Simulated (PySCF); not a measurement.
# C7H8O: a tour of settings

Which settings matter for C7H8O (`C#CC1=C(C)COC1`)?

Programs: PySCF 2.14.0, with density-fitted response routines of our own. Each step states its level of theory. These are calculated values for one molecule, in the gas phase or a continuum, unless marked as measured. Atoms are numbered from 0 throughout.

## 1. The starting structure

16 atoms, charge 0, multiplicity 1; geometry from: GFN2-xTB.

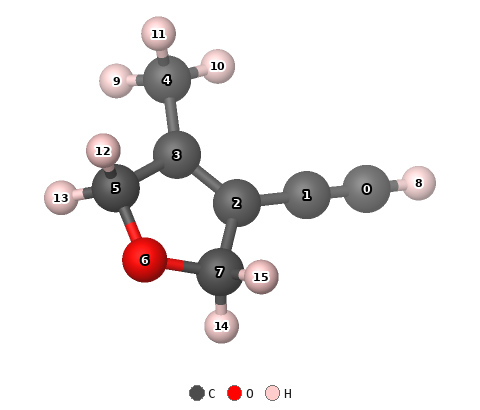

As it starts; carbon dark grey, oxygen red, hydrogen pink, atoms numbered; sticks join atoms by distance.

## 2. Indirect couplings: OPBE/6-31G* in tetrahydrofuran

The job: settings as JSON, then the geometry in Å.

```
{"job": {"kind": "j", "xc": "OPBE", "basis": "6-31G*", "solvent": "tetrahydrofuran"}, "charge": 0, "multiplicity": 1}
C      2.425348     1.907634     0.091097
C      1.618356     1.018520     0.128621
C      0.684939    -0.029844     0.170367
C     -0.647833     0.050187     0.231023
C     -1.511923     1.256526     0.274646
C     -1.214229    -1.339394     0.255175
O     -0.104987    -2.220375     0.182506
C      1.103059    -1.476906     0.152361
H      3.125071     2.688107     0.057306
H     -2.205352     1.256349    -0.566471
H     -0.903496     2.156472     0.235455
H     -2.102233     1.264053     1.191127
H     -1.780505    -1.533805     1.178637
H     -1.883573    -1.525741    -0.597305
H      1.669542    -1.730481    -0.754322
H      1.720217    -1.732357     1.025848
```

Level: OPBE/6-31G* indirect spin-spin coupling, non-relativistic, IEF-PCM tetrahydrofuran.

On the command line:

```sh
> OMP_NUM_THREADS=1 python probes_run.py task.json out
```

The driver reads the jobs from task.json and runs them one after another.

The log of the run:

```text
coarse grid: 13648 points
cycle   1  E = -346.5379603455  dE =  1.031e+00  |g| = 6.645e-01  |ddm| = 4.512e+00
cycle   2  E = -346.4464527535  dE =  9.151e-02  |g| = 9.559e-01  |ddm| = 1.763e+00
cycle   3  E = -346.6349736075  dE = -1.885e-01  |g| = 1.809e-01  |ddm| = 1.120e+00
cycle   4  E = -346.6415963603  dE = -6.623e-03  |g| = 4.589e-02  |ddm| = 2.144e-01
cycle   5  E = -346.6417709485  dE = -1.746e-04  |g| = 3.781e-02  |ddm| = 7.912e-02
cycle   6  E = -346.6421514095  dE = -3.805e-04  |g| = 6.593e-03  |ddm| = 3.818e-02
cycle   7  E = -346.6421594010  dE = -7.992e-06  |g| = 3.225e-03  |ddm| = 8.934e-03
cycle   8  E = -346.6421622348  dE = -2.834e-06  |g| = 9.020e-04  |ddm| = 4.183e-03
final grid: 132640 points
cycle   9  E = -346.5330151987  dE = -4.308e-05  |g| = 2.558e-02  |ddm| = 1.055e-01
cycle  10  E = -346.5327065380  dE =  3.087e-04  |g| = 4.755e-02  |ddm| = 6.319e-02
cycle  11  E = -346.5331399017  dE = -4.334e-04  |g| = 4.223e-03  |ddm| = 4.261e-02
cycle  12  E = -346.5331438384  dE = -3.937e-06  |g| = 1.696e-03  |ddm| = 5.149e-03
cycle  13  E = -346.5331445980  dE = -7.596e-07  |g| = 2.643e-04  |ddm| = 1.804e-03
cycle  14  E = -346.5331446156  dE = -1.753e-08  |g| = 4.948e-05  |ddm| = 3.154e-04
cycle  15  E = -346.5331446161  dE = -4.939e-10  |g| = 2.216e-05  |ddm| = 7.374e-05
converged SCF energy = -346.5331446161

Indirect spin-spin couplings (Hz)
  i      j    bonds     total        FC       PSO       DSO        SD
  0 C    1 C    1    170.063   166.792     3.156     0.115         -
  0 C    2 C    2      7.600     7.896    -0.182    -0.114         -
  0 C    3 C    3      4.981     5.706    -0.657    -0.067         -
  0 C    4 C    4     -0.723    -0.706     0.012    -0.029         -
  0 C    5 C    4     -0.206    -0.302     0.168    -0.072         -
  0 C    7 C    3      3.080     3.095     0.035    -0.050         -
  0 C    8 H    1    216.536   217.346    -1.379     0.570         -
  0 C    9 H    5      1.726     1.814     0.118    -0.206         -
  0 C   11 H    5      1.790     1.877     0.115    -0.203         -
  0 C   12 H    5      2.059     2.132     0.195    -0.268         -
  0 C   13 H    5      2.014     2.088     0.195    -0.269         -
  0 C   14 H    4     -1.104    -1.072     0.117    -0.149         -
  0 C   15 H    4     -1.131    -1.100     0.122    -0.153         -
  1 C    2 C    1     97.790    99.803    -2.322     0.309         -
  1 C    3 C    2     -1.998    -2.071     0.064     0.009         -
  1 C    4 C    3      2.151     2.172    -0.044     0.022         -
  1 C    5 C    3      6.076     6.028     0.110    -0.062         -
  1 C    6 O    3     -0.090    -0.149     0.024     0.035         -
  1 C    7 C    2      3.767     3.713     0.019     0.034         -
  1 C    8 H    2     34.775    32.602     3.337    -1.164         -
  1 C    9 H    4     -2.760    -2.707     0.103    -0.155         -
  1 C   11 H    4     -2.844    -2.793     0.099    -0.149         -
  1 C   12 H    4     -3.003    -2.925     0.195    -0.272         -
  1 C   13 H    4     -2.915    -2.837     0.197    -0.275         -
  1 C   14 H    3      1.599     1.559    -0.023     0.063         -
  1 C   15 H    3      1.602     1.565    -0.021     0.057         -
  2 C    3 C    1     92.469    98.907    -6.758     0.319         -
  2 C    4 C    2      1.020     1.293    -0.259    -0.014         -
  2 C    5 C    2      5.269     5.340    -0.113     0.042         -
  2 C    6 O    2      0.272     0.022     0.268    -0.019         -
  2 C    7 C    1     49.860    50.682    -1.132     0.310         -
  2 C    8 H    3      6.157     6.407     0.169    -0.419         -
  2 C    9 H    3      6.782     6.923     0.140    -0.282         -
  2 C   10 H    3      2.767     3.002    -0.369     0.134         -
  2 C   11 H    3      6.839     6.979     0.134    -0.274         -
  2 C   12 H    3      5.630     5.834     0.092    -0.296         -
  2 C   13 H    3      5.719     5.924     0.100    -0.305         -
  2 C   14 H    2     -5.058    -5.013    -0.091     0.046         -
  2 C   15 H    2     -5.058    -5.021    -0.089     0.052         -
  3 C    4 C    1     48.868    49.965    -1.344     0.247         -
  3 C    5 C    1     47.707    49.011    -1.603     0.298         -
  3 C    6 O    2      0.687     0.399     0.303    -0.014         -
  3 C    7 C    2      2.663     2.758    -0.130     0.034         -
  3 C    8 H    4     -3.791    -3.373    -0.150    -0.269         -
  3 C    9 H    2     -9.085    -8.991    -0.096     0.002         -
  3 C   10 H    2     -5.326    -5.002    -0.322    -0.001         -
  3 C   11 H    2     -9.192    -9.109    -0.088     0.005         -
  3 C   12 H    2     -5.815    -5.714    -0.131     0.031         -
  3 C   13 H    2     -5.847    -5.739    -0.135     0.027         -
  3 C   14 H    3      5.590     5.814     0.096    -0.320         -
  3 C   15 H    3      5.535     5.756     0.086    -0.307         -
  4 C    5 C    2      3.595     3.708    -0.121     0.007         -
  4 C    6 O    3      0.183     0.057     0.085     0.042         -
  4 C    7 C    3      2.959     3.000     0.032    -0.073         -
  4 C    8 H    5      0.402     0.500     0.067    -0.165         -
  4 C    9 H    1    136.877   135.230     0.915     0.732         -
  4 C   10 H    1    138.244   136.681     0.811     0.752         -
  4 C   11 H    1    136.695   135.045     0.918     0.732         -
  4 C   12 H    3      0.962     0.966     0.030    -0.034         -
  4 C   13 H    3      0.981     0.984     0.027    -0.030         -
  4 C   14 H    4     -1.307    -1.202     0.205    -0.310         -
  4 C   15 H    4     -1.349    -1.246     0.203    -0.306         -
  5 C    6 O    1     18.005    18.714    -0.565    -0.144         -
  5 C    7 C    2     -1.290    -0.940    -0.337    -0.013         -
  5 C    8 H    5      0.658     0.736     0.173    -0.252         -
  5 C    9 H    3      1.515     1.479    -0.025     0.060         -
  5 C   10 H    3      6.928     7.068     0.228    -0.368         -
  5 C   11 H    3      1.465     1.432    -0.022     0.055         -
  5 C   12 H    1    151.984   151.058    -0.171     1.096         -
  5 C   13 H    1    152.500   151.577    -0.172     1.096         -
  5 C   14 H    3      0.665     0.881     0.211    -0.427         -
  5 C   15 H    3      0.082     0.291     0.195    -0.404         -
  6 O    7 C    1     17.798    18.439    -0.497    -0.144         -
  6 O   12 H    2     -7.144    -6.728    -0.479     0.063         -
  6 O   13 H    2     -7.538    -7.110    -0.487     0.060         -
  6 O   14 H    2     -7.472    -7.047    -0.487     0.062         -
  6 O   15 H    2     -7.001    -6.589    -0.477     0.065         -
  7 C    8 H    4     -1.614    -1.502     0.114    -0.226         -
  7 C    9 H    4     -1.380    -1.283     0.183    -0.281         -
  7 C   10 H    4     -0.407    -0.326     0.174    -0.255         -
  7 C   11 H    4     -1.427    -1.331     0.181    -0.277         -
  7 C   12 H    3      0.101     0.320     0.188    -0.406         -
  7 C   13 H    3      0.608     0.832     0.203    -0.427         -
  7 C   14 H    1    155.445   154.560    -0.201     1.086         -
  7 C   15 H    1    154.923   154.034    -0.198     1.087         -
  8 H    9 H    6     -1.707    -1.321     0.415    -0.801         -
  8 H   10 H    6     -0.182    -0.008    -0.035    -0.139         -
  8 H   11 H    6     -1.750    -1.366     0.410    -0.794         -
  8 H   12 H    6     -1.911    -1.517     0.522    -0.916         -
  8 H   13 H    6     -1.875    -1.481     0.523    -0.917         -
  8 H   14 H    5      0.318     0.706     0.361    -0.748         -
  8 H   15 H    5      0.334     0.725     0.368    -0.758         -
  9 H   10 H    2    -17.694   -16.619     1.393    -2.468         -
  9 H   11 H    2    -22.664   -21.707     1.451    -2.408         -
  9 H   12 H    4     -1.752    -1.470     0.282    -0.564         -
  9 H   13 H    4     -1.547    -1.832    -0.709     0.993         -
  9 H   14 H    5      3.306     3.668     0.536    -0.898         -
  9 H   15 H    5      1.807     2.328     0.859    -1.380         -
 10 H   11 H    2    -17.851   -16.779     1.392    -2.463         -
 10 H   12 H    4     -1.113    -0.544     0.843    -1.413         -
 10 H   13 H    4     -1.081    -0.515     0.836    -1.401         -
 10 H   14 H    5     -0.233     0.143     0.625    -1.001         -
 10 H   15 H    5     -0.203     0.174     0.625    -1.001         -
 11 H   12 H    4     -1.658    -1.929    -0.690     0.961         -
 11 H   13 H    4     -1.787    -1.503     0.286    -0.570         -
 11 H   14 H    5      1.827     2.350     0.860    -1.383         -
 11 H   15 H    5      3.478     3.827     0.513    -0.862         -
 12 H   13 H    2    -18.250   -17.462     1.018    -1.805         -
 12 H   14 H    4      7.234     8.095     1.432    -2.293         -
 12 H   15 H    4      4.672     5.132     0.532    -0.991         -
 13 H   14 H    4      3.889     4.386     0.611    -1.108         -
 13 H   15 H    4      7.297     8.158     1.432    -2.294         -
 14 H   15 H    2    -15.009   -14.228     1.057    -1.838         -
```

It took 13 s on 1 thread of Arm Neoverse V1, shared host; peak memory 0.56 GiB.

The basis is not made for couplings: without tight functions at the nuclei these values are rough.

Beyond four bonds or across contacts, the largest of 1 Hz or more: H11–H15 3.5 Hz, H9–H14 3.3 Hz, C0–H12 2.1 Hz, C0–H13 2.0 Hz.

Couplings of 1 Hz or more over one to four bonds, nine at most for each number, with means over like pairs (isotopes 13C, 1H, 17O):

```tsv
pair	bonds	J (Hz)	Fermi contact (Hz)	dihedral (°)
C0–H8	1	216.5	217.3	–
C0–C1	1	170.1	166.8	–
C7–H14	1	155.2	154.3	–
C5–H12	1	152.2	151.3	–
C4–H9	1	137.3	135.7	–
C1–C2	1	97.8	99.8	–
C2–C3	1	92.5	98.9	–
C2–C7	1	49.9	50.7	–
C3–C4	1	48.9	50.0	–
C1–H8	2	34.8	32.6	–
H9–H10	2	-19.4	-18.4	–
H12–H13	2	-18.2	-17.5	–
H14–H15	2	-15.0	-14.2	–
C3–H9	2	-7.9	-7.7	–
C0–C2	2	7.6	7.9	–
O6–H12	2	-7.3	-6.9	–
O6–H14	2	-7.2	-6.8	–
C3–H12	2	-5.8	-5.7	–
C2–H8	3	6.2	6.4	–
C1–C5	3	6.1	6.0	180
C2–H12	3	5.7	5.9	119
C3–H14	3	5.6	5.8	120
C2–H9	3	5.5	5.6	–
C0–C3	3	5.0	5.7	–
C5–H9	3	3.3	3.3	–
C0–C7	3	3.1	3.1	–
C4–C7	3	3.0	3.0	180
H12–H14	4	7.3	8.1	–
H12–H15	4	4.3	4.8	–
C3–H8	4	-3.8	-3.4	–
C1–H12	4	-3.0	-2.9	–
C1–H9	4	-1.9	-1.8	–
C7–H8	4	-1.6	-1.5	–
H9–H12	4	-1.5	-1.3	–
C4–H14	4	-1.3	-1.2	–
C0–H14	4	-1.1	-1.1	–
```

Where two rows join the same classes of atoms, they are different kinds of pair (such as cis and trans), each a mean over its own pairs alone.

Means hide unlike values in this fixed geometry: C2–H9 from 2.8 to 6.8 Hz; C5–H9 from 1.5 to 6.9 Hz. They hold only if the pairs exchange fast.

The spin-dipole term was not solved, so all couplings lack that part.

The response was solved for the nuclei of C, H alone, so couplings that need other nuclei can be missing.

Quadrupole couplings from the field gradients of the same density:

```tsv
atom	isotope	eQq/h (MHz)	η
O6	17O	11.5	0.91
```

## 3. Shielding tensors: X3LYP/pcSseg-1 in water

Same as in step 2 but for these lines:

```diff
@@ -1,2 +1,2 @@
-{"job": {"kind": "j", "xc": "OPBE", "basis": "6-31G*", "solvent": "tetrahydrofuran"}, "charge": 0, "multiplicity": 1}
+{"job": {"kind": "nmr", "xc": "X3LYP", "basis": "pcSseg-1", "solvent": "water", "pop": true}, "charge": 0, "multiplicity": 1}
 C      2.425348     1.907634     0.091097
```

Level: GIAO X3LYP/pcSseg-1 NMR shielding, non-relativistic, IEF-PCM water.

The log of the run:

```text
coarse grid: 13648 points
cycle   1  E = -346.3411739326  dE =  1.248e+00  |g| = 6.460e-01  |ddm| = 4.054e+00
cycle   2  E = -346.2914671299  dE =  4.971e-02  |g| = 8.515e-01  |ddm| = 1.253e+00
cycle   3  E = -346.4214603130  dE = -1.300e-01  |g| = 1.144e-01  |ddm| = 7.323e-01
cycle   4  E = -346.4238510460  dE = -2.391e-03  |g| = 3.421e-02  |ddm| = 1.128e-01
cycle   5  E = -346.4240598344  dE = -2.088e-04  |g| = 1.956e-02  |ddm| = 4.010e-02
cycle   6  E = -346.4241481293  dE = -8.829e-05  |g| = 4.642e-03  |ddm| = 1.790e-02
cycle   7  E = -346.4241530281  dE = -4.899e-06  |g| = 1.029e-03  |ddm| = 3.805e-03
final grid: 132640 points
cycle   8  E = -346.5007595947  dE = -3.960e-05  |g| = 6.540e-03  |ddm| = 4.492e-02
cycle   9  E = -346.5007540378  dE =  5.557e-06  |g| = 8.525e-03  |ddm| = 1.163e-02
cycle  10  E = -346.5007688845  dE = -1.485e-05  |g| = 1.237e-03  |ddm| = 6.776e-03
cycle  11  E = -346.5007692044  dE = -3.199e-07  |g| = 1.542e-04  |ddm| = 1.083e-03
cycle  12  E = -346.5007692073  dE = -2.893e-09  |g| = 1.069e-04  |ddm| = 2.002e-04
cycle  13  E = -346.5007692099  dE = -2.546e-09  |g| = 2.014e-05  |ddm| = 1.001e-04
cycle  14  E = -346.5007692099  dE = -9.197e-11  |g| = 6.471e-06  |ddm| = 2.332e-05
converged SCF energy = -346.5007692099

GIAO shielding tensors (ppm)
atom      isotropic    diamagn.    paramagn.     s11        s22        s33       span
  0 C       90.556     260.203    -169.647     23.228     46.926    201.514    178.286
  1 C      102.184     246.974    -144.790      0.741      6.268    299.544    298.803
  2 C       63.629     262.850    -199.222    -25.988     93.526    123.348    149.336
  3 C       20.610     261.629    -241.019    -98.734     31.225    129.339    228.073
  4 C      168.077     246.171     -78.094    149.322    172.407    182.502     33.179
  5 C       94.416     246.420    -152.004     51.487     87.814    143.949     92.462
  6 O      309.780     399.373     -89.593    217.361    309.367    402.613    185.252
  7 C       96.162     244.597    -148.435     52.703     88.179    147.604     94.901
  8 H       28.537      34.262      -5.725     24.434     24.762     36.415     11.981
  9 H       29.889      28.225       1.664     25.735     27.511     36.420     10.685
 10 H       29.160      29.932      -0.772     24.414     29.846     33.220      8.805
 11 H       29.894      27.604       2.289     25.766     27.467     36.449     10.683
 12 H       26.601      28.831      -2.230     22.458     26.471     30.874      8.416
 13 H       26.606      29.296      -2.690     22.472     26.451     30.895      8.423
 14 H       26.695      28.352      -1.657     22.545     26.700     30.838      8.293
 15 H       26.694      27.870      -1.177     22.528     26.715     30.837      8.309
```

It took 24 s on 1 thread of Arm Neoverse V1, shared host; peak memory 0.9 GiB.

Shifts follow as δ = σ(reference) − σ, with reference shieldings (ppm) from runs at the same level and on the same kind of geometry: 1H TMS 31.79, 13C TMS 183.1. The references are single molecules in the same continuum. Atoms listed in one row are averaged.

```tsv
atoms	environment	σ (ppm)	δ (ppm)
C3	fully substituted alkene carbon	20.6	162.5
C2	fully substituted alkene carbon	63.6	119.5
C0	terminal alkyne carbon	90.6	92.5
C5	allylic sp3 CH2 bonded to O	94.4	88.7
C7	allylic sp3 CH2 bonded to O	96.2	86.9
C1	alkyne carbon	102.2	80.9
C4	allylic methyl carbon	168.1	15.0
H12, H13	hydrogen on an allylic sp3 CH2 bonded to O	26.60	5.19
H14, H15	hydrogen on an allylic sp3 CH2 bonded to O	26.69	5.10
H8	hydrogen on a terminal alkyne carbon	28.54	3.25
H9, H10, H11	hydrogen on an allylic methyl carbon	29.65	2.14
O6	ether oxygen	309.8	–
```

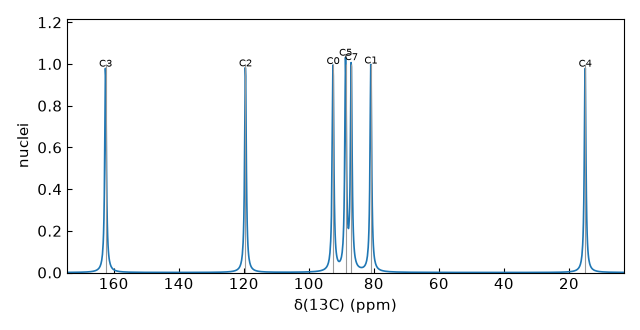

13C lines at the computed shifts, without couplings. Lines are broadened to a width of 0.59 ppm (Lorentzian).

The run also stored atomic charges by several schemes (e):

```tsv
atoms	Mulliken	IAO	Hirshfeld	ESP fit
C0	-0.38	-0.25	-0.11	-0.39
C1	0.37	-0.04	-0.05	-0.09
C2	-0.34	-0.07	-0.02	-0.02
C3	-0.41	0.04	0.03	0.18
C4	-0.02	-0.42	-0.10	-0.61
C5	0.26	-0.05	0.01	0.18
O6	-0.57	-0.43	-0.18	-0.52
C7	0.29	-0.04	0.01	0.17
```

IAO charges:

C0 -0.25; C1 -0.04; C2 -0.07; C3 0.04; C4 -0.42; C5 -0.05; O6 -0.43; C7 -0.04; H8 0.22; H9 0.16; H10 0.15; H11 0.16; H12 0.14; H13 0.14; H14 0.14; H15 0.14

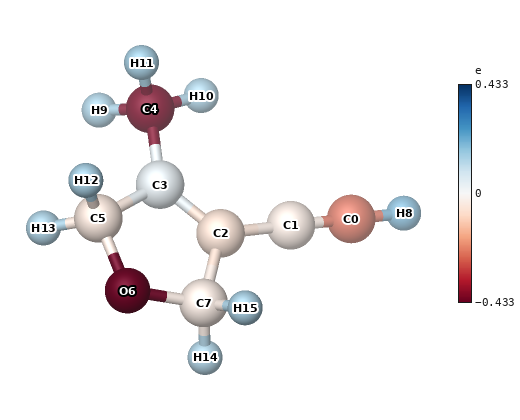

IAO charges, as colours on the atoms.

Mayer bond orders: C0–C1 2.33, C1–C2 1.05, C2–C3 1.71, C3–C4 1.15, C3–C5 1.08, C5–O6 0.92, O6–C7 0.92, C7–C2 1.06.

Ring of atoms C2, C3, C5, O6, C7: NICS(0) -4.2, NICS(1) -2.3, NICS(1)zz -3.3 ppm (means of both faces). The ring holds saturated atoms, so no π current runs round it: these values come from its σ bonds, any local π bonds and neighbouring rings, and say nothing of aromaticity.

## 4. Ultraviolet spectrum: HCTH407/def2-SVPD in acetone

Same as in step 3 but for these lines:

```diff
@@ -1,2 +1,2 @@
-{"job": {"kind": "nmr", "xc": "X3LYP", "basis": "pcSseg-1", "solvent": "water", "pop": true}, "charge": 0, "multiplicity": 1}
+{"job": {"kind": "uv", "xc": "HCTH407", "basis": "def2-SVPD", "solvent": "acetone", "nstates": 1, "ntriplets": 0, "tda": false}, "charge": 0, "multiplicity": 1}
 C      2.425348     1.907634     0.091097
```

Method: TDDFT HCTH407/def2-SVPD, vertical, IEF-PCM acetone (non-equilibrium linear response), core orbitals frozen in the response.

The log of the run:

```text
coarse grid: 13648 points
cycle   1  E = -346.2498440492  dE =  9.375e-01  |g| = 6.959e-01  |ddm| = 1.667e+01
cycle   2  E = -346.0631333268  dE =  1.867e-01  |g| = 1.182e+00  |ddm| = 4.796e+00
cycle   3  E = -346.3568056365  dE = -2.937e-01  |g| = 1.960e-01  |ddm| = 2.371e+00
cycle   4  E = -346.3647940601  dE = -7.988e-03  |g| = 4.574e-02  |ddm| = 5.893e-01
cycle   5  E = -346.3652549465  dE = -4.609e-04  |g| = 1.811e-02  |ddm| = 1.518e-01
cycle   6  E = -346.3652982777  dE = -4.333e-05  |g| = 1.263e-02  |ddm| = 5.697e-02
cycle   7  E = -346.3653406418  dE = -4.236e-05  |g| = 2.359e-03  |ddm| = 2.319e-02
cycle   8  E = -346.3653420537  dE = -1.412e-06  |g| = 7.334e-04  |ddm| = 6.457e-03
final grid: 132640 points
cycle   9  E = -346.4252351835  dE = -9.085e-05  |g| = 9.934e-03  |ddm| = 5.874e-01
cycle  10  E = -346.4251834464  dE =  5.174e-05  |g| = 1.910e-02  |ddm| = 4.406e-02
cycle  11  E = -346.4252537705  dE = -7.032e-05  |g| = 2.160e-03  |ddm| = 2.942e-02
cycle  12  E = -346.4252548262  dE = -1.056e-06  |g| = 6.729e-04  |ddm| = 5.152e-03
cycle  13  E = -346.4252549276  dE = -1.015e-07  |g| = 2.614e-04  |ddm| = 1.758e-03
cycle  14  E = -346.4252549450  dE = -1.741e-08  |g| = 4.227e-05  |ddm| = 5.868e-04
cycle  15  E = -346.4252549454  dE = -3.469e-10  |g| = 2.272e-05  |ddm| = 1.853e-04
converged SCF energy = -346.4252549454

Static polarisability (au): isotropic 120.340, principal 80.096 110.787 170.136

Singlet excitations
state   eV       nm        f      main configurations
  1   4.2803    289.7   0.07749   H->L 0.74, H-1->L 0.25
```

Wall time 23 s (1 thread of Arm Neoverse V1, shared host); peak memory 0.79 GiB.

Frontier orbitals and where they lie:

```tsv
orbital	eV	atoms
HOMO−3	-8.26	C1 22 %, O6 19 %, C0 15 %
HOMO−2	-7.04	C0 38 %, C1 35 %, C2 6 %
HOMO−1	-6.39	O6 41 %, C0 14 %, C1 11 %
HOMO	-5.62	O6 19 %, C3 14 %, C2 13 %
LUMO	-1.71	C3 27 %, C0 19 %, C2 17 %
LUMO+1	-0.23	C0 31 %, C1 27 %, H8 8 %
LUMO+2	-0.18	C0 14 %, C1 13 %, C4 12 %
```

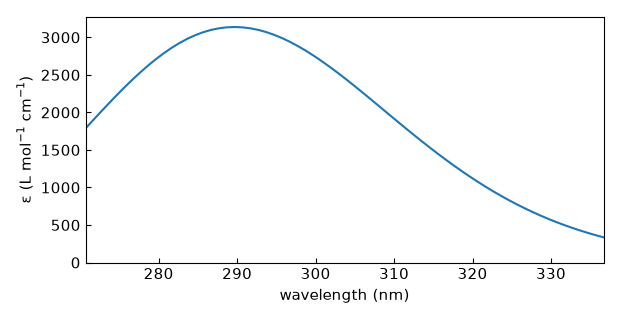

Absorption spectrum: each of the 1 states is a Gaussian band of 0.4 eV half-width at 1/e. Beyond the last state computed it falls off for lack of states.

Further results of this job:

```tsv
property	computed
dipole moment (D)	2.18
polarisability (Å³)	17.83
HOMO–LUMO gap (eV)	3.90
−ε(HOMO) (eV)	5.62
```

(Part 1 of 2 ends here.)
